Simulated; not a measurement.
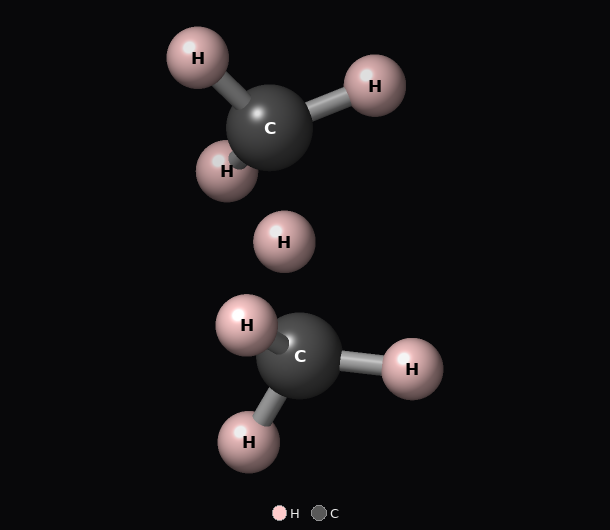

State: neutral, doublet. Geometry: start. Properties computed with UKS PBE0-D4/def2-SVP.

### Give the dipole moment at this level.

0.00 D.

### Estimate the ⟨S²⟩ of the determinant.

0.760.

Cost: the PBE0-D4/def2-SVP run behind this (9 atoms in its input) took 40 s of wall time on 2 threads of Arm Neoverse V1. The host was shared, so the time is rough. The program was a development build.
